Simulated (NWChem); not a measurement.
## Excited-state calculation, with input and output: SiF$_{2}$ (part 2 of 2)

SiF$_{2}$; TDA (BHLYP)/6-31G**, RKS, DKH3 (NWChem 7.3.0). The geometry comes from this level: GFN2-xTB.

Geometry of the input (Å):
```
Si 0.0042  -0.0077  -0.7448
F  1.1659  -0.0173  0.3806
F  -1.1702  0.0250  0.3642
```

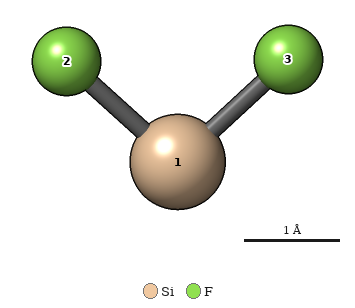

**Figure 1.** The structure (ball-and-stick view, seen at a tilt; atoms are numbered from 1 in the order of the input).

**The program's output, continued**
```
     -------------------------------------------
      Total Density - Lowdin Population Analysis
     -------------------------------------------

    Atom       Charge   Shell Charges
 -----------   ------   -------------------------------------------------------
    1 Si  14    13.25   2.00  1.99  5.87  0.54  1.01  0.58  0.40  0.87
    2 F    9     9.37   1.98  0.86  3.20  0.53  2.29  0.51
    3 F    9     9.37   1.98  0.86  3.20  0.53  2.29  0.51

 center of mass
 --------------
 x =   0.00108529 y =  -0.00197512 z =  -0.19155384

 moments of inertia (a.u.)
 ------------------
          71.897199528478           3.361018356066          -0.886357023230
           3.361018356066         256.953891599852          -0.717110316918
          -0.886357023230          -0.717110316918         185.193702642832

     Multipole analysis of the density
     ---------------------------------

     L   x y z        total         alpha         beta         nuclear
     -   - - -        -----         -----         ----         -------
     0   0 0 0     -0.000000    -16.000000    -16.000000     32.000000

     1   1 0 0      0.001018     -0.019428     -0.019428      0.039873
     1   0 1 0     -0.006629      0.032968      0.032968     -0.072565
     1   0 0 1     -0.647519      3.195043      3.195043     -7.037604

     2   2 0 0    -18.063233    -52.880793    -52.880793     87.698352
     2   1 1 0      0.072260      0.832305      0.832305     -1.592349
     2   1 0 1     -0.011461     -0.208236     -0.208236      0.405011
     2   0 2 0    -14.088985     -7.060859     -7.060859      0.032732
     2   0 1 1     -0.027306     -0.197047     -0.197047      0.366789
     2   0 0 2    -16.782670    -26.717782    -26.717782     36.652895

                                NWChem TDDFT Module
                                -------------------

                                       F2Si

            General Information
            -------------------
           No. of orbitals :      98
            Alpha orbitals :      49
             Beta orbitals :      49
        Alpha frozen cores :       0
         Beta frozen cores :       0
     Alpha frozen virtuals :       0
      Beta frozen virtuals :       0
         Spin multiplicity :       1
    Number of AO functions :      49
        Use of symmetry is : off
      Symmetry adaption is : off
         Schwarz screening :  0.10D-07

              XC Information
              --------------
                 BHLYP Method XC Functional
              Hartree-Fock (Exact) Exchange   0.50
                 Slater Exchange Functional   0.50 local
             Becke 1988 Exchange Functional   0.50 non-local
       Lee-Yang-Parr Correlation Functional   1.00

             TDDFT Information
             -----------------
          Calculation type : Tamm-Dancoff TDDFT
         Wavefunction type : Restricted singlets
          No. of electrons :      32
           Alpha electrons :      16
            Beta electrons :      16
              No. of roots :       8
          Max subspacesize :    5600
            Max iterations :     100
               Target root :       1
           Target symmetry : none
      Symmetry restriction : off
                 Algorithm : Optimal
        Davidson threshold :  0.10D-03

            Memory Information
            ------------------
          Available GA space size is         144176799 doubles
          Available MA space size is         110619772 doubles
          Length of a trial vector is          528
          Algorithm : Incore multiple tensor contraction
          Estimated peak GA usage is           9035491 doubles
          Estimated peak MA usage is             32800 doubles

    8 smallest eigenvalue differences (eV)
--------------------------------------------------------
  No. Spin  Occ  Vir  Irrep   E(Occ)    E(Vir)   E(Diff)
--------------------------------------------------------
    1    1   16   17 a        -0.350    -0.039     8.454
    2    1   16   18 a        -0.350     0.043    10.702
    3    1   15   17 a        -0.481    -0.039    12.023
    4    1   16   19 a        -0.350     0.101    12.283
    5    1   14   17 a        -0.501    -0.039    12.560
    6    1   13   17 a        -0.537    -0.039    13.550
    7    1   12   17 a        -0.545    -0.039    13.769
    8    1   15   18 a        -0.481     0.043    14.272
--------------------------------------------------------

  Entering Davidson iterations

  Iter   NTrls   NConv    DeltaV     DeltaE      Time
  ----  ------  ------  ---------  ---------  ---------
    1      8       0     0.21E+00   0.10+100        0.9
    2     16       0     0.44E-01   0.33E-01        0.9
    3     24       0     0.10E-01   0.28E-02        0.9
    4     32       0     0.44E-02   0.17E-03        0.9
    5     40       3     0.59E-03   0.15E-04        0.9
    6     45       8     0.81E-04   0.16E-06        0.8
  ----  ------  ------  ---------  ---------  ---------
  Convergence criterion met

  Ground state a        -489.863603757232 a.u.

  ----------------------------------------------------------------------------
  Root   1 singlet a              0.224190983 a.u.                6.1005 eV
  ----------------------------------------------------------------------------
     Transition Moments    X  0.02465   Y  1.35422   Z -0.01382
     Transition Moments   XX  0.00068  XY  0.01798  XZ -0.05834
     Transition Moments   YY -0.06590  YZ -3.19421  ZZ  0.06522
     Dipole Oscillator Strength                    0.2742156465
     Electric Quadrupole                           0.0000006127
     Magnetic Dipole                               0.0000031661
     Total Oscillator Strength                     0.2742194252

          sigma_e =   1.6646 Angstrom
          sigma_h =   1.4925 Angstrom
         |d_h->e| =   0.1352 Angstrom
            d_exc =   2.2288 Angstrom
            d_CD1 =   0.3072 Angstrom
            d_CD2 =  -1.4433 Angstrom
            d_CD3 =   2.3641 Angstrom
     Pearson C.C. =   0.0099

     Occ.   10  a   ---  Virt.   17  a        0.10706
     Occ.   12  a   ---  Virt.   17  a       -0.08059
     Occ.   13  a   ---  Virt.   19  a        0.05373
     Occ.   16  a   ---  Virt.   17  a       -0.98469
     Occ.   16  a   ---  Virt.   25  a       -0.05108
  ----------------------------------------------------------------------------
  Root   2 singlet a              0.302727397 a.u.                8.2376 eV
  ----------------------------------------------------------------------------
     Transition Moments    X -0.00001   Y -0.00039   Z  0.00000
     Transition Moments   XX -0.00662  XY -0.18189  XZ  0.00187
     Transition Moments   YY  0.00665  YZ  0.00102  ZZ -0.00002
     Dipole Oscillator Strength                    0.0000000303
     Electric Quadrupole                           0.0000000049
     Magnetic Dipole                               0.0000002576
     Total Oscillator Strength                     0.0000002928

          sigma_e =   1.6076 Angstrom
          sigma_h =   1.3726 Angstrom
         |d_h->e| =   1.0473 Angstrom
            d_exc =   2.3417 Angstrom
            d_CD1 =   1.2823 Angstrom
            d_CD2 =  -0.4428 Angstrom
            d_CD3 =   3.3890 Angstrom
     Pearson C.C. =   0.0186

     Occ.   15  a   ---  Virt.   17  a        0.99613
     Occ.   15  a   ---  Virt.   21  a        0.06659
  ----------------------------------------------------------------------------
  Root   3 singlet a              0.305635684 a.u.                8.3168 eV
  ----------------------------------------------------------------------------
     Transition Moments    X -1.32165   Y  0.02396   Z -0.00966
     Transition Moments   XX -0.03593  XY  0.03260  XZ  3.13262
     Transition Moments   YY -0.00282  YZ -0.05654  ZZ  0.04562
     Dipole Oscillator Strength                    0.3560517109
     Electric Quadrupole                           0.0000014929
     Magnetic Dipole                               0.0000058744
     Total Oscillator Strength                     0.3560590782

          sigma_e =   1.9033 Angstrom
          sigma_h =   1.5073 Angstrom
         |d_h->e| =   0.2024 Angstrom
            d_exc =   2.4027 Angstrom
            d_CD1 =   0.5984 Angstrom
            d_CD2 =  -1.5029 Angstrom
            d_CD3 =   2.6051 Angstrom
     Pearson C.C. =   0.0284

     Occ.   12  a   ---  Virt.   18  a        0.06352
     Occ.   14  a   ---  Virt.   17  a        0.35901
     Occ.   15  a   ---  Virt.   19  a       -0.06071
     Occ.   16  a   ---  Virt.   18  a        0.92534
  ----------------------------------------------------------------------------
  Root   4 singlet a              0.350899325 a.u.                9.5485 eV
  ----------------------------------------------------------------------------
     Transition Moments    X -0.01728   Y  0.01224   Z  1.16777
     Transition Moments   XX  0.18592  XY  0.01824  XZ  0.04141
     Transition Moments   YY  1.16390  YZ -0.06276  ZZ -4.90947
     Dipole Oscillator Strength                    0.3191184221
     Electric Quadrupole                           0.0000024481
     Magnetic Dipole                               0.0000000002
     Total Oscillator Strength                     0.3191208705

          sigma_e =   2.0363 Angstrom
          sigma_h =   1.4708 Angstrom
         |d_h->e| =   0.4932 Angstrom
            d_exc =   2.5542 Angstrom
            d_CD1 =   1.0587 Angstrom
            d_CD2 =  -1.2603 Angstrom
            d_CD3 =   3.0475 Angstrom
     Pearson C.C. =   0.0048

     Occ.   13  a   ---  Virt.   17  a       -0.24768
     Occ.   15  a   ---  Virt.   18  a       -0.07683
     Occ.   16  a   ---  Virt.   19  a       -0.96159
  ----------------------------------------------------------------------------
  Root   5 singlet a              0.361009741 a.u.                9.8236 eV
  ----------------------------------------------------------------------------
     Transition Moments    X -1.02166   Y  0.01835   Z -0.02407
     Transition Moments   XX -0.02425  XY  0.00805  XZ  0.74102
     Transition Moments   YY  0.00226  YZ -0.01280  ZZ  0.06979
     Dipole Oscillator Strength                    0.2514334757
     Electric Quadrupole                           0.0000001382
     Magnetic Dipole                               0.0000020431
     Total Oscillator Strength                     0.2514356569

          sigma_e =   1.7056 Angstrom
          sigma_h =   1.4295 Angstrom
         |d_h->e| =   0.9004 Angstrom
            d_exc =   2.3666 Angstrom
            d_CD1 =   1.1764 Angstrom
            d_CD2 =  -0.6672 Angstrom
            d_CD3 =   3.2670 Angstrom
     Pearson C.C. =   0.0333

     Occ.   11  a   ---  Virt.   23  a       -0.06862
     Occ.   12  a   ---  Virt.   18  a       -0.11285
     Occ.   14  a   ---  Virt.   17  a       -0.89106
     Occ.   14  a   ---  Virt.   21  a       -0.05230
     Occ.   15  a   ---  Virt.   19  a       -0.23002
     Occ.   15  a   ---  Virt.   23  a       -0.05499
     Occ.   16  a   ---  Virt.   18  a        0.33821
     Occ.   16  a   ---  Virt.   22  a       -0.06517
  ----------------------------------------------------------------------------
  Root   6 singlet a              0.368515829 a.u.               10.0278 eV
  ----------------------------------------------------------------------------
     Transition Moments    X  0.00617   Y  0.33878   Z -0.00346
     Transition Moments   XX  0.00032  XY  0.00855  XZ -0.01843
     Transition Moments   YY -0.02089  YZ -1.00728  ZZ  0.02057
     Dipole Oscillator Strength                    0.0282087330
     Electric Quadrupole                           0.0000002706
     Magnetic Dipole                               0.0000000907
     Total Oscillator Strength                     0.0282090943

          sigma_e =   1.6109 Angstrom
          sigma_h =   1.3822 Angstrom
         |d_h->e| =   0.9271 Angstrom
            d_exc =   2.2963 Angstrom
            d_CD1 =   1.1559 Angstrom
            d_CD2 =  -0.5694 Angstrom
            d_CD3 =   3.2235 Angstrom
     Pearson C.C. =   0.0206

     Occ.   10  a   ---  Virt.   17  a        0.07083
     Occ.   12  a   ---  Virt.   17  a        0.98841
     Occ.   12  a   ---  Virt.   21  a        0.06566
     Occ.   14  a   ---  Virt.   18  a        0.06093
     Occ.   16  a   ---  Virt.   17  a       -0.06964
  ----------------------------------------------------------------------------
  Root   7 singlet a              0.382857217 a.u.               10.4181 eV
  ----------------------------------------------------------------------------
     Transition Moments    X  0.01028   Y -0.00435   Z -0.40762
     Transition Moments   XX -1.45169  XY  0.04387  XZ -0.01836
     Transition Moments   YY  0.96745  YZ  0.00178  ZZ  1.10936
     Dipole Oscillator Strength                    0.0424396661
     Electric Quadrupole                           0.0000006198
     Magnetic Dipole                               0.0000000001
     Total Oscillator Strength                     0.0424402860

          sigma_e =   1.7250 Angstrom
          sigma_h =   1.3754 Angstrom
         |d_h->e| =   1.0803 Angstrom
            d_exc =   2.4423 Angstrom
            d_CD1 =   1.4299 Angstrom
            d_CD2 =  -0.4699 Angstrom
            d_CD3 =   3.5226 Angstrom
     Pearson C.C. =   0.0147

     Occ.   11  a   ---  Virt.   18  a       -0.10506
     Occ.   13  a   ---  Virt.   17  a       -0.78407
     Occ.   15  a   ---  Virt.   18  a        0.58118
     Occ.   16  a   ---  Virt.   19  a        0.15460
  ----------------------------------------------------------------------------
  Root   8 singlet a              0.413162905 a.u.               11.2427 eV
  ----------------------------------------------------------------------------
     Transition Moments    X -0.00890   Y  0.00769   Z  0.73759
     Transition Moments   XX -0.28179  XY -0.00868  XZ  0.01127
     Transition Moments   YY -0.76368  YZ -0.00701  ZZ -1.43092
     Dipole Oscillator Strength                    0.1498901804
     Electric Quadrupole                           0.0000001252
     Magnetic Dipole                               0.0000000000
     Total Oscillator Strength                     0.1498903056

          sigma_e =   1.7980 Angstrom
          sigma_h =   1.3887 Angstrom
         |d_h->e| =   1.1369 Angstrom
            d_exc =   2.5398 Angstrom
            d_CD1 =   1.5462 Angstrom
            d_CD2 =  -0.4564 Angstrom
            d_CD3 =   3.6767 Angstrom
     Pearson C.C. =   0.0007

     Occ.   11  a   ---  Virt.   18  a        0.24806
     Occ.   11  a   ---  Virt.   22  a        0.07125
     Occ.   12  a   ---  Virt.   19  a       -0.15182
     Occ.   13  a   ---  Virt.   17  a        0.49737
     Occ.   15  a   ---  Virt.   18  a        0.77805
     Occ.   15  a   ---  Virt.   22  a        0.07118
     Occ.   16  a   ---  Virt.   19  a       -0.18980
     Occ.   16  a   ---  Virt.   23  a        0.06349

              Target root =      1
          Target symmetry = none
      Ground state energy =   -489.863603757232
        Excitation energy =      0.224190983049

  stored tddft:energy   -489.63941277418337

 Task  times  cpu:       11.1s     wall:       11.1s
 Total times  cpu:       11.1s     wall:       11.1s
```

**Results in brief**

```json
{"quantity": "outcome", "value": "converged"}
{"quantity": "total energy", "value": "−489.863604 hartree"}
{"quantity": "basis functions", "value": "49"}
{"quantity": "dipole moment", "value": "1.65 D"}
{"quantity": "lowest excitation", "value": "6.10 eV"}
{"quantity": "hardware", "value": "1 thread of Intel Xeon (Granite Rapids), 64 GiB of memory available, shared host"}
{"quantity": "wall time", "value": "12 s"}
{"quantity": "peak memory", "value": "0.1 GiB"}
```
